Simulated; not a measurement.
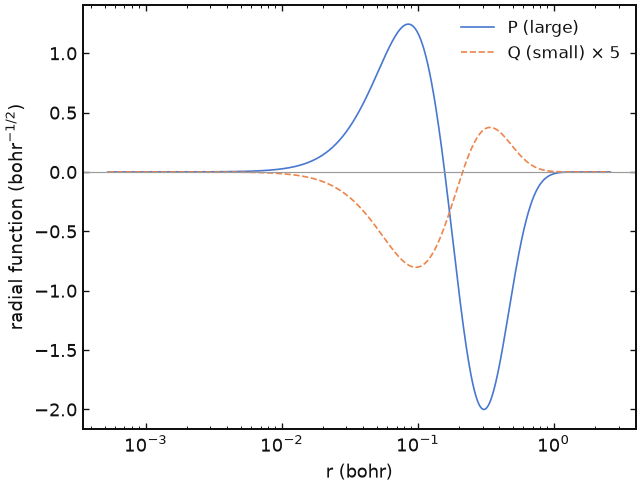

The Am⁴⁰⁺ ion in the configuration [Kr] 4d10 4f8 6s1 (4f5/2: 6, 4f7/2: 2). Method: Dirac Kohn-Sham, LDA (Slater exchange, Perdew-Wang correlation), spin-unpolarised, spherical densities, finite nucleus; computed with the in-house radial solver.

The plot shows the large and small radial components of the 4d5/2 spinor.

Q: Read the plot.

Answer: The spinor has κ = −3: the large component has l = 2 and 1 radial node (r = 0.158 bohr), the small one has l = 3. The small component carries 0.35 % of the norm; ⟨r⟩ = 0.323 bohr and the eigenvalue is −2212 eV.

The run behind this took 0.16 s of wall time on one thread (processor not recorded).
